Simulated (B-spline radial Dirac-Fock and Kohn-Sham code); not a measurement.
Rf⁶⁺, configuration [Rn] 5f12. Computed with a B-spline radial atomic code: independent-particle rates on relativistic LDA orbitals of the hole state (multipoles to L = 3), energies from Dirac–Fock ΔSCF. Widths ruled by Coster–Kronig decay come out up to twice the measured ones in this model.

What should this plot look like? X-ray emission lines that fill an M2 (3p1/2) hole, broadened by a Gaussian of 24 eV full width. Multiplet splitting by the open shell is left out.

The strongest line is M2-N4 at 6.4894 keV with 40.8 % of the photons, then M2-M4 at 2.4028 keV (30 %), M2-O4 at 7.5429 keV (12 %), M2-N1 at 5.4621 keV (10 %), M2-O1 at 7.1863 keV (3.0 %). The hole has a width of 16.3 eV and a fluorescence yield of 0.0159.

Here it is:

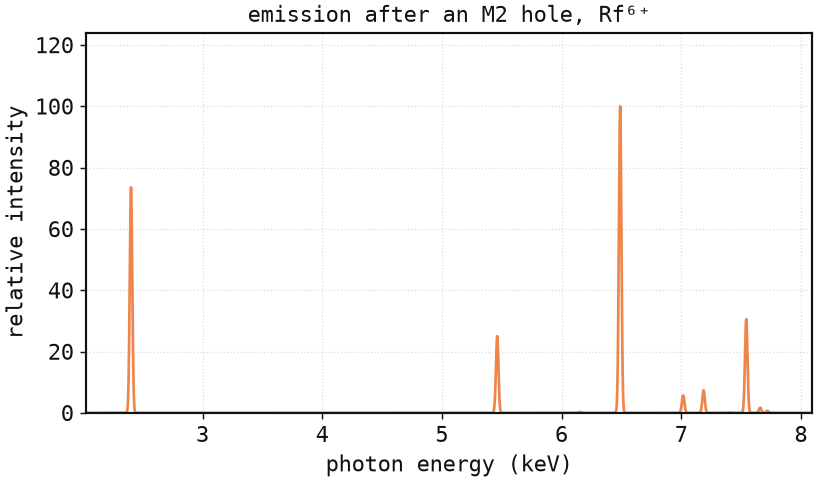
